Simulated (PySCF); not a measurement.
## C6H8CuNO2: geometry relaxation

System: C6H8CuNO2 (Cu(acnac)(CO)).
Method: PBE0-D3(BJ)/def2-SVP geometry optimisation, gas phase (PySCF 2.14.0).

It belongs to a series of runs on one base structure; here: donor: vtms to CO.

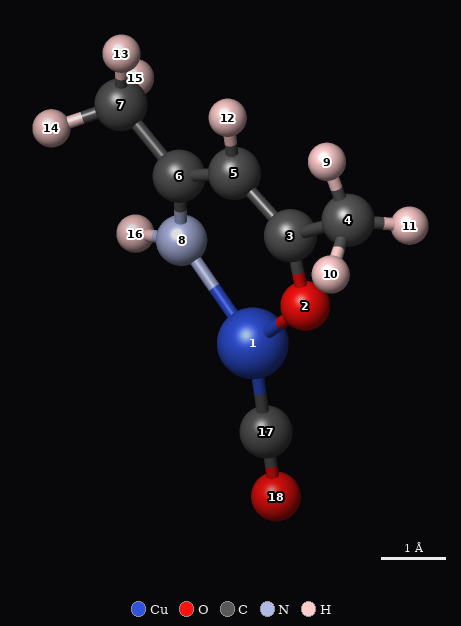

Figure 1. The structure as given in the input (ball-and-stick view, seen at a tilt; atoms are numbered from 1 in the order of the input). Sticks mark near contacts.

Input
```
{"job": {"xc": "PBE0", "basis": "def2-SVP", "d3": "d3bj", "grid": 1, "maxiter": 40, "shake": 0.03, "kind": "geom"}, "charge": 0, "multiplicity": 1}
Cu    -0.962480    -2.020290     0.016870
O      0.787910    -1.581800    -0.022950
C      1.240230    -0.404600    -0.042230
C      2.908440    -0.328830    -0.043440
C      0.578190     0.776600    -0.033510
C     -0.819400     0.910930     0.004060
C     -1.412070     2.253420     0.021460
N     -1.553380    -0.137380    -0.001950
H      3.166430     0.703100     0.011300
H      3.188990    -0.855120     0.876000
H      3.151980    -0.874720    -0.882250
H      1.167430     1.718760     0.018100
H     -0.778820     3.077690     0.015830
H     -2.137920     2.369490     0.912720
H     -2.069250     2.353730    -0.869320
H     -2.589260     0.123250     0.043370
C     -1.719100    -3.499840     0.009380
O     -2.204240    -4.567470     0.044300
```

The first line tells a small driver script what to run in PySCF; the rest is the geometry in Å.

Run on 2 CPU threads, shared host.

Launched with:
```bash
OMP_NUM_THREADS=2 python <driver script> task.json out
```

What the program printed
```
step   0  E = -2077.90742281  max force = 0.113313
step   1  E = -2077.94675520  max force = 0.031372
step   2  E = -2077.94829594  max force = 0.016643
step   3  E = -2077.95119555  max force = 0.008175
step   4  E = -2077.95142738  max force = 0.004195
step   5  E = -2077.95151000  max force = 0.004061
step   6  E = -2077.95158214  max force = 0.001409
step   7  E = -2077.95160236  max force = 0.002089
step   8  E = -2077.95160200  max force = 0.002175
step   9  E = -2077.95160842  max force = 0.000834
step  10  E = -2077.95160846  max force = 0.000592
step  11  E = -2077.95160653  max force = 0.000415
optimisation converged
```

Trajectory as extended XYZ (Å, eV, eV/Å), 12 frames, from step=0 to step=11
```
18
Properties=species:S:1:pos:R:3:forces:R:3 step=0 energy=-56542.74100
Cu   -0.9625   -2.0203    0.0169   -0.5821   2.3455  -0.1076
O     0.7879   -1.5818   -0.0230    1.5874   0.1181  -0.1302
C     1.2402   -0.4046   -0.0422    4.2544  -0.8481   0.2350
C     2.9084   -0.3288   -0.0434   -4.7735   0.1067   2.5184
C     0.5782    0.7766   -0.0335    0.1597   2.4188   0.1596
C    -0.8194    0.9109    0.0041    1.5380   0.3239   0.0091
C    -1.4121    2.2534    0.0215   -3.6733  -0.5466   0.7272
N    -1.5534   -0.1374   -0.0019   -3.8392  -1.0974   0.2081
H     3.1664    0.7031    0.0113    0.7345   0.9521  -0.3076
H     3.1890   -0.8551    0.8760    0.2752  -0.0865  -0.0328
H     3.1520   -0.8747   -0.8822    1.2374  -1.1798  -2.2786
H     1.1674    1.7188    0.0181   -0.2896  -0.6961  -0.1576
H    -0.7788    3.0777    0.0158    1.7465   1.5675   0.0925
H    -2.1379    2.3695    0.9127    1.0215  -0.1874  -1.0538
H    -2.0692    2.3537   -0.8693    0.1465   0.0020   0.1692
H    -2.5893    0.1232    0.0434    1.7607  -0.5829  -0.1208
C    -1.7191   -3.4998    0.0094   -2.6894  -5.8268   0.2328
O    -2.2042   -4.5675    0.0443    1.3853   3.2170  -0.1628
18
Properties=species:S:1:pos:R:3:forces:R:3 step=1 energy=-56543.81129
Cu   -0.9854   -2.0215    0.0016   -0.2945   1.1482  -0.0412
O     0.8478   -1.5729   -0.0061    0.5458  -0.0320   0.0201
C     1.3091   -0.3930   -0.0098    1.0087  -0.0454  -0.1661
C     2.8418   -0.2883   -0.0278   -1.3457  -0.1626   0.3221
C     0.5724    0.7844   -0.0155   -0.8660   0.0012   0.1246
C    -0.8556    0.8643    0.0083    0.8464   0.1489  -0.0910
C    -1.4083    2.2567    0.0209   -0.6972   0.2018  -0.0548
N    -1.6588   -0.1743    0.0005    0.1438  -0.2872   0.0883
H     3.1551    0.7603   -0.0079    0.2537  -0.0230  -0.1665
H     3.1906   -0.8035    0.8775    0.2474  -0.0535  -0.0350
H     3.1886   -0.8390   -0.9106    0.2730   0.0894  -0.0353
H     1.1229    1.7234   -0.0039   -0.0258   0.0243  -0.0333
H    -0.6404    3.0396    0.0445    0.0486  -0.1079  -0.0002
H    -2.0748    2.4002    0.8861    0.0308  -0.0067   0.0900
H    -2.0436    2.4226   -0.8672    0.0902  -0.0111  -0.0120
H    -2.6493    0.0585    0.0350    0.1274   0.1760  -0.0384
C    -1.7498   -3.5792    0.0094   -0.5294  -1.6132   0.0756
O    -2.2184   -4.6213    0.0425    0.1429   0.5527  -0.0471
18
Properties=species:S:1:pos:R:3:forces:R:3 step=2 energy=-56543.85321
Cu   -0.9712   -1.9914   -0.0004   -0.1585   0.5160  -0.0162
O     0.9052   -1.5667   -0.0078    0.0697  -0.0657   0.0006
C     1.3704   -0.3854   -0.0133   -0.8558  -0.1334  -0.0367
C     2.8524   -0.3176   -0.0167    0.7281   0.2087  -0.0894
C     0.6133    0.7979   -0.0144   -0.2536   0.6337   0.0328
C    -0.8031    0.9202    0.0043   -0.0380  -0.7677  -0.0320
C    -1.5272    2.2462    0.0228    0.8223   0.3373  -0.1102
N    -1.5796   -0.1407    0.0028    0.0744  -0.4681   0.0264
H     3.2379    0.7123   -0.0182    0.0216  -0.0711  -0.0329
H     3.2345   -0.8418    0.8735    0.0106  -0.0049  -0.0232
H     3.2426   -0.8625   -0.8980   -0.0724   0.1192   0.1646
H     1.1693    1.7306   -0.0182    0.1347   0.1673  -0.0003
H    -0.8218    3.0934    0.0536   -0.1682  -0.0409  -0.0179
H    -2.1877    2.3121    0.8961   -0.0047  -0.0430   0.1648
H    -2.1663    2.3525   -0.8686    0.1055  -0.0458  -0.0377
H    -2.5544    0.1180    0.0265   -0.3668   0.0003  -0.0082
C    -1.7828   -3.5728    0.0129    0.2287   0.0561   0.0200
O    -2.2878   -4.5873    0.0410   -0.2774  -0.3980  -0.0046
18
Properties=species:S:1:pos:R:3:forces:R:3 step=3 energy=-56543.93211
Cu   -0.9967   -2.0143    0.0011   -0.1477   0.2378  -0.0131
O     0.8845   -1.5612   -0.0097    0.2112   0.1701  -0.0170
C     1.3404   -0.3745   -0.0156   -0.3413  -0.1298   0.0400
C     2.8343   -0.2678   -0.0144    0.4204   0.0128  -0.0585
C     0.5710    0.8016   -0.0121    0.1159  -0.1614  -0.0086
C    -0.8385    0.8646    0.0045    0.0146   0.1375  -0.0032
C    -1.4601    2.2405    0.0220    0.0541  -0.0288   0.0200
N    -1.6314   -0.1860    0.0050    0.0299  -0.0555   0.0132
H     3.2077    0.7653   -0.0212   -0.0793   0.0046   0.0066
H     3.2413   -0.7850    0.8695   -0.0622   0.0005   0.0002
H     3.2452   -0.7954   -0.8920   -0.0790   0.0124   0.0342
H     1.1054    1.7521   -0.0166    0.0152  -0.0399   0.0061
H    -0.6995    3.0337    0.0501   -0.0785  -0.0472  -0.0052
H    -2.1107    2.3509    0.9039   -0.0228   0.0093  -0.0090
H    -2.0823    2.3866   -0.8744   -0.0337   0.0110  -0.0113
H    -2.6120    0.0754    0.0233   -0.0641   0.0232  -0.0040
C    -1.7792   -3.6246    0.0148    0.2100   0.0452   0.0177
O    -2.2757   -4.6449    0.0394   -0.1627  -0.2015  -0.0080
18
Properties=species:S:1:pos:R:3:forces:R:3 step=4 energy=-56543.93842
Cu   -0.9953   -2.0077    0.0032   -0.1425   0.1805  -0.0096
O     0.8906   -1.5651   -0.0076    0.2157   0.0213   0.0003
C     1.3440   -0.3806   -0.0102   -0.0353  -0.0383  -0.0119
C     2.8498   -0.2580   -0.0169   -0.0691  -0.0606  -0.0059
C     0.5709    0.7899   -0.0058    0.0139   0.0839   0.0096
C    -0.8403    0.8640    0.0083    0.0114   0.0088  -0.0086
C    -1.4693    2.2355    0.0203    0.0198  -0.0092   0.0045
N    -1.6377   -0.1841    0.0083   -0.0054  -0.0735   0.0171
H     3.2021    0.7817   -0.0234   -0.0350  -0.0005   0.0015
H     3.2579   -0.7730    0.8668   -0.0171   0.0019   0.0029
H     3.2524   -0.7821   -0.8982   -0.0258   0.0048   0.0047
H     1.1110    1.7367   -0.0083   -0.0101   0.0095   0.0028
H    -0.7200    3.0364    0.0471   -0.0056  -0.0022  -0.0004
H    -2.1257    2.3446    0.8986   -0.0003  -0.0034  -0.0089
H    -2.0924    2.3743   -0.8777   -0.0053  -0.0030   0.0020
H    -2.6209    0.0769    0.0243    0.0524   0.0081  -0.0078
C    -1.7668   -3.6255    0.0142    0.0468  -0.2002   0.0199
O    -2.2667   -4.6470    0.0349   -0.0087   0.0721  -0.0122
18
Properties=species:S:1:pos:R:3:forces:R:3 step=5 energy=-56543.94067
Cu   -0.9837   -2.0043    0.0056   -0.1061   0.0610  -0.0052
O     0.9058   -1.5547   -0.0068   -0.0822  -0.0921   0.0076
C     1.3426   -0.3670   -0.0069    0.2088  -0.0440  -0.0255
C     2.8478   -0.2549   -0.0184   -0.0985   0.0898   0.0123
C     0.5702    0.8035    0.0001   -0.0756   0.0046   0.0115
C    -0.8416    0.8659    0.0115    0.0027   0.0117  -0.0078
C    -1.4836    2.2305    0.0186   -0.0253  -0.0086  -0.0086
N    -1.6328   -0.1883    0.0123    0.0123  -0.0124   0.0128
H     3.1985    0.7846   -0.0250    0.0404   0.0073   0.0031
H     3.2508   -0.7745    0.8644    0.0075   0.0104  -0.0003
H     3.2378   -0.7806   -0.9031    0.0065   0.0033  -0.0071
H     1.1075    1.7517   -0.0009   -0.0134   0.0055   0.0003
H    -0.7454    3.0403    0.0441    0.0287   0.0191   0.0020
H    -2.1439    2.3353    0.8942   -0.0004  -0.0037  -0.0001
H    -2.1072    2.3599   -0.8809    0.0040  -0.0055   0.0073
H    -2.6166    0.0702    0.0243    0.0459  -0.0077  -0.0063
C    -1.7321   -3.6388    0.0144   -0.0113  -0.1785   0.0141
O    -2.2303   -4.6619    0.0301    0.0561   0.1399  -0.0100
18
Properties=species:S:1:pos:R:3:forces:R:3 step=6 energy=-56543.94263
Cu   -0.9822   -2.0078    0.0074   -0.0590  -0.0425  -0.0018
O     0.9135   -1.5571   -0.0073   -0.0231  -0.0724   0.0015
C     1.3463   -0.3679   -0.0069   -0.0224   0.0508   0.0006
C     2.8445   -0.2299   -0.0187    0.0231   0.0034  -0.0033
C     0.5645    0.7978    0.0033   -0.0274   0.0253   0.0006
C    -0.8456    0.8573    0.0132   -0.0095  -0.0025  -0.0014
C    -1.4891    2.2213    0.0175   -0.0166  -0.0137  -0.0073
N    -1.6346   -0.1988    0.0154    0.0277   0.0196   0.0032
H     3.1798    0.8148   -0.0247    0.0181  -0.0048   0.0076
H     3.2566   -0.7446    0.8627    0.0250   0.0033   0.0006
H     3.2411   -0.7473   -0.9052    0.0298  -0.0075  -0.0071
H     1.0963    1.7490    0.0032   -0.0064   0.0066  -0.0010
H    -0.7507    3.0313    0.0423    0.0179   0.0128   0.0015
H    -2.1497    2.3267    0.8926   -0.0070  -0.0008   0.0038
H    -2.1117    2.3484   -0.8827   -0.0017  -0.0025   0.0035
H    -2.6169    0.0602    0.0238   -0.0211  -0.0119  -0.0019
C    -1.7114   -3.6568    0.0152    0.0288   0.0114   0.0060
O    -2.2072   -4.6799    0.0264    0.0239   0.0257  -0.0049
18
Properties=species:S:1:pos:R:3:forces:R:3 step=7 energy=-56543.94318
Cu   -0.9772   -2.0106    0.0085   -0.0274  -0.0636  -0.0003
O     0.9195   -1.5526   -0.0073   -0.0087  -0.0038  -0.0011
C     1.3466   -0.3605   -0.0070   -0.0032   0.0271   0.0097
C     2.8472   -0.2160   -0.0188   -0.0206  -0.0076  -0.0082
C     0.5567    0.8014    0.0044    0.0308  -0.0094  -0.0045
C    -0.8534    0.8538    0.0140   -0.0125  -0.0156   0.0018
C    -1.5024    2.2152    0.0173   -0.0008  -0.0038   0.0003
N    -1.6375   -0.2062    0.0171    0.0233   0.0294  -0.0023
H     3.1814    0.8291   -0.0237   -0.0020   0.0051   0.0047
H     3.2639   -0.7292    0.8614    0.0029   0.0016   0.0026
H     3.2485   -0.7311   -0.9050    0.0066  -0.0026  -0.0029
H     1.0819    1.7562    0.0039    0.0045   0.0016  -0.0008
H    -0.7655    3.0275    0.0416   -0.0039  -0.0009   0.0004
H    -2.1635    2.3190    0.8923   -0.0036  -0.0015   0.0010
H    -2.1253    2.3394   -0.8830   -0.0034  -0.0012  -0.0010
H    -2.6210    0.0479    0.0235   -0.0232  -0.0103   0.0012
C    -1.6851   -3.6697    0.0152    0.0414   0.1074   0.0019
O    -2.1711   -4.6967    0.0233   -0.0001  -0.0520  -0.0024
18
Properties=species:S:1:pos:R:3:forces:R:3 step=8 energy=-56543.94317
Cu   -0.9642   -2.0166    0.0100    0.0153  -0.0583   0.0021
O     0.9307   -1.5429   -0.0065   -0.0050   0.0390  -0.0002
C     1.3470   -0.3466   -0.0061    0.0035   0.0034   0.0049
C     2.8472   -0.1891   -0.0192   -0.0230  -0.0153   0.0008
C     0.5458    0.8083    0.0058    0.0247  -0.0263  -0.0046
C    -0.8652    0.8472    0.0153   -0.0015  -0.0177   0.0031
C    -1.5265    2.2024    0.0170    0.0019   0.0135   0.0064
N    -1.6400   -0.2198    0.0197    0.0039   0.0213  -0.0072
H     3.1742    0.8583   -0.0219   -0.0108   0.0074  -0.0033
H     3.2695   -0.6992    0.8605   -0.0075  -0.0006   0.0006
H     3.2541   -0.7008   -0.9053   -0.0067   0.0057   0.0021
H     1.0618    1.7683    0.0046    0.0033  -0.0042  -0.0003
H    -0.7964    3.0213    0.0406   -0.0177  -0.0108  -0.0003
H    -2.1893    2.3014    0.8916    0.0039  -0.0035  -0.0024
H    -2.1506    2.3199   -0.8833   -0.0006  -0.0012  -0.0037
H    -2.6268    0.0237    0.0241    0.0073  -0.0042   0.0041
C    -1.6323   -3.6906    0.0140   -0.0027   0.1118  -0.0023
O    -2.0952   -4.7282    0.0168    0.0117  -0.0600   0.0003
18
Properties=species:S:1:pos:R:3:forces:R:3 step=9 energy=-56543.94335
Cu   -0.9586   -2.0195    0.0099    0.0194  -0.0168   0.0024
O     0.9331   -1.5382   -0.0063    0.0012   0.0311   0.0000
C     1.3464   -0.3408   -0.0061    0.0072  -0.0129   0.0011
C     2.8458   -0.1807   -0.0190   -0.0085  -0.0076   0.0056
C     0.5426    0.8115    0.0053    0.0034  -0.0128  -0.0030
C    -0.8688    0.8456    0.0152    0.0099  -0.0072   0.0020
C    -1.5358    2.1980    0.0172    0.0014   0.0118   0.0037
N    -1.6395   -0.2240    0.0197   -0.0023  -0.0003  -0.0063
H     3.1705    0.8675   -0.0211   -0.0079   0.0045  -0.0055
H     3.2686   -0.6898    0.8611   -0.0074   0.0001  -0.0013
H     3.2543   -0.6918   -0.9048   -0.0084   0.0079   0.0032
H     1.0559    1.7730    0.0038    0.0010  -0.0023  -0.0001
H    -0.8097    3.0204    0.0409   -0.0132  -0.0095  -0.0004
H    -2.1989    2.2937    0.8919    0.0025  -0.0030  -0.0007
H    -2.1607    2.3128   -0.8830    0.0006  -0.0015  -0.0023
H    -2.6274    0.0148    0.0247    0.0078   0.0013   0.0036
C    -1.6130   -3.6956    0.0133   -0.0269   0.0429  -0.0028
O    -2.0613   -4.7399    0.0150    0.0203  -0.0257   0.0007
18
Properties=species:S:1:pos:R:3:forces:R:3 step=10 energy=-56543.94335
Cu   -0.9530   -2.0221    0.0095    0.0160   0.0151   0.0023
O     0.9357   -1.5337   -0.0061    0.0043   0.0051   0.0004
C     1.3460   -0.3356   -0.0060    0.0009  -0.0119  -0.0007
C     2.8441   -0.1719   -0.0184    0.0084   0.0012   0.0058
C     0.5396    0.8142    0.0048   -0.0079   0.0045  -0.0020
C    -0.8718    0.8436    0.0150    0.0069   0.0045   0.0012
C    -1.5445    2.1932    0.0175   -0.0003   0.0030   0.0005
N    -1.6386   -0.2284    0.0193   -0.0065  -0.0132  -0.0047
H     3.1651    0.8775   -0.0208   -0.0021   0.0008  -0.0031
H     3.2675   -0.6800    0.8619   -0.0023   0.0010  -0.0014
H     3.2538   -0.6816   -0.9042   -0.0034   0.0047   0.0008
H     1.0504    1.7769    0.0032   -0.0008   0.0004   0.0001
H    -0.8227    3.0189    0.0415   -0.0027  -0.0015   0.0001
H    -2.2077    2.2852    0.8924   -0.0005  -0.0015   0.0003
H    -2.1699    2.3053   -0.8827   -0.0001  -0.0012  -0.0003
H    -2.6273    0.0070    0.0252    0.0033   0.0028   0.0026
C    -1.5958   -3.7001    0.0123   -0.0305  -0.0140  -0.0028
O    -2.0273   -4.7517    0.0134    0.0172   0.0003   0.0009
18
Properties=species:S:1:pos:R:3:forces:R:3 step=11 energy=-56543.94330
Cu   -0.9488   -2.0239    0.0093    0.0141   0.0153   0.0022
O     0.9388   -1.5310   -0.0060    0.0038  -0.0012   0.0005
C     1.3462   -0.3321   -0.0059   -0.0027  -0.0046  -0.0002
C     2.8437   -0.1643   -0.0179    0.0067   0.0021   0.0031
C     0.5369    0.8158    0.0047   -0.0030   0.0045  -0.0020
C    -0.8744    0.8417    0.0149    0.0011   0.0039   0.0013
C    -1.5509    2.1894    0.0177    0.0001  -0.0012   0.0000
N    -1.6386   -0.2323    0.0192   -0.0043  -0.0077  -0.0040
H     3.1615    0.8861   -0.0207   -0.0006   0.0005  -0.0009
H     3.2684   -0.6714    0.8623   -0.0004   0.0010  -0.0006
H     3.2546   -0.6726   -0.9039   -0.0008   0.0020  -0.0005
H     1.0453    1.7798    0.0032   -0.0005   0.0006   0.0002
H    -0.8317    3.0172    0.0418    0.0001   0.0006   0.0003
H    -2.2144    2.2790    0.8926   -0.0013  -0.0008   0.0001
H    -2.1765    2.2997   -0.8827   -0.0007  -0.0007   0.0002
H    -2.6277    0.0010    0.0254    0.0001   0.0015   0.0021
C    -1.5839   -3.7047    0.0115   -0.0214  -0.0172  -0.0029
O    -2.0049   -4.7605    0.0121    0.0098   0.0014   0.0011
```

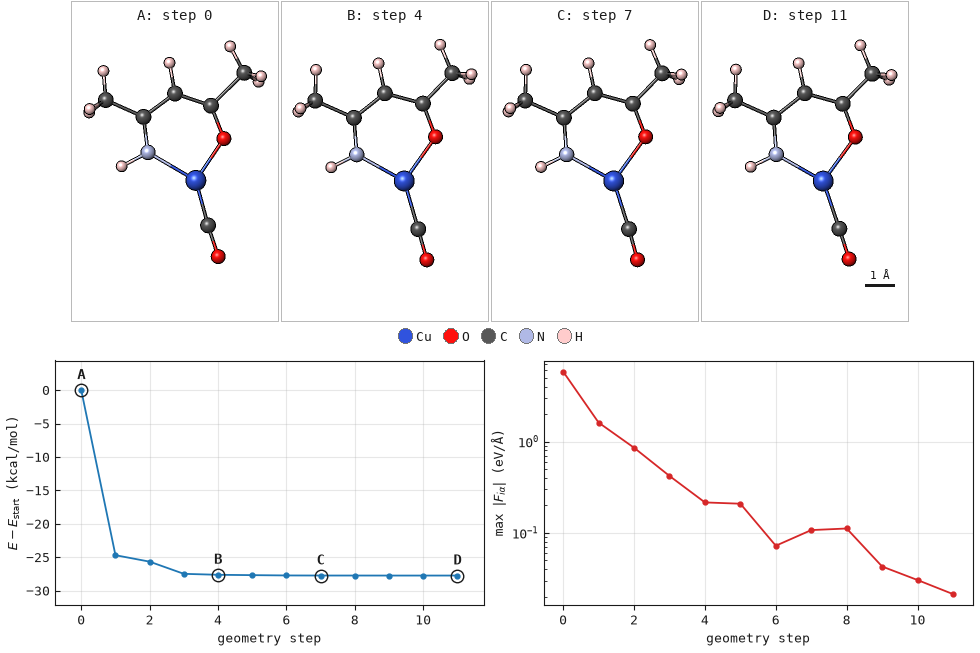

Figure 2. Frames of the relaxation (ball-and-stick view, seen at a tilt) above the curves, on which the letters mark them (steps are counted from 0).

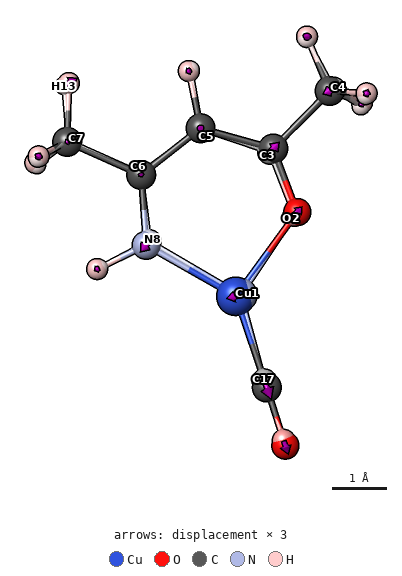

Figure 3. Start (faint) and end (solid) with the displacements as pink arrows, magnified 3 times (ball-and-stick view, seen at a tilt). The two geometries are laid on each other by the best rigid fit. C17 moves most after the best rigid fit: 0.13 Å. Largest moves by element: C 0.13 Å, H 0.10 Å, N 0.10 Å, Cu 0.10 Å, O 0.10 Å. Among the contacts that change: C3–C4 1.670 → 1.507 Å, Cu1–O2 1.805 → 1.951 Å, Cu1–C17 1.662 → 1.797 Å, C4–H11 1.030 → 1.101 Å. Among the angles that change: H9–C4–H11 119.9° → 109.4°, C3–C4–H11 102.3° → 109.0°, C3–C4–H9 106.6° → 113.2°. After 11 geometry steps the energy has fallen by 27.7 kcal/mol. The largest force component goes from 5.8 to 0.021 eV/Å. (Atoms are counted from 1 in the order of the input.)

Summary

| quantity | value |
| --- | --- |
| outcome | converged |
| total energy | −2077.951607 hartree |
| dipole moment | 2.09 D |
| point group | C1 |
| wall time | 5.8 min (CPU time 14 min) |
| peak memory | 0.98 GiB |

Hardware used: 2 threads of Intel Xeon Platinum 8175M. The machine was shared with other jobs.
